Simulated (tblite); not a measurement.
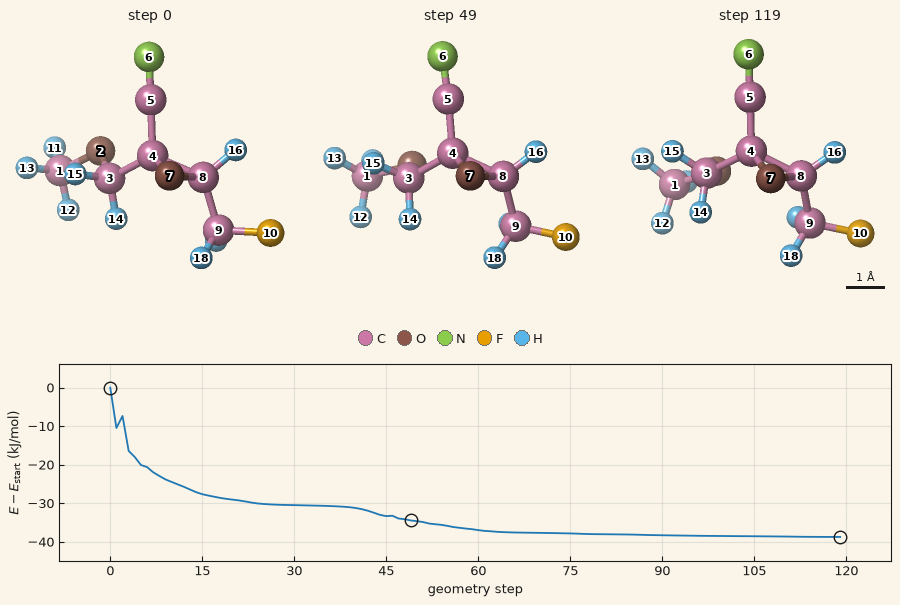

Frames of a relaxation of C$_{6}$H$_{8}$FNO$_{2}$, marked on the history of the run. A ball-and-stick model, seen at a tilt.

Computed with tblite 0.8.0, GFN2-xTB geometry optimisation, gas phase. 

Describe the path.

After 119 geometry steps the energy has fallen by 38.7 kJ/mol. An H atom moves most after the best rigid fit: 1.24 Å. By element the largest moves are H 1.24 Å, F 0.80 Å, O 0.68 Å, C 0.53 Å, N 0.43 Å. Some distances before and after: C–F 1.413 → 1.369 Å, C–C 1.480 → 1.437 Å, C–H 1.128 → 1.088 Å, C–C 1.499 → 1.522 Å. Among the angles between lasting bonds that change: O–C–C 111.7° → 119.4°, C–C–C 126.9° → 121.4°, O–C–H 106.3° → 111.1°. Among other motions, torsion angles change about C–C by about 40°. The run took 0.65 s on 1 thread of Arm Neoverse V2, with other jobs on the host. From step 0 to 49: H atoms move most (0.59 Å), energy −34.5 kJ/mol. From step 49 to 119: an H atom moves most (0.67 Å), energy −4.27 kJ/mol.

```tsv
step	E − E(0), kJ/mol
0	0.00
1	-10.47
2	-7.35
3	-16.41
4	-18.00
5	-20.06
6	-20.61
7	-21.95
8	-22.90
9	-23.80
10	-24.45
16	-27.99
21	-29.26
27	-30.36
33	-30.58
39	-31.01
44	-33.01
50	-34.63
56	-36.17
62	-37.25
67	-37.60
73	-37.75
79	-38.00
85	-38.11
90	-38.29
96	-38.43
102	-38.51
108	-38.59
113	-38.69
119	-38.73
```
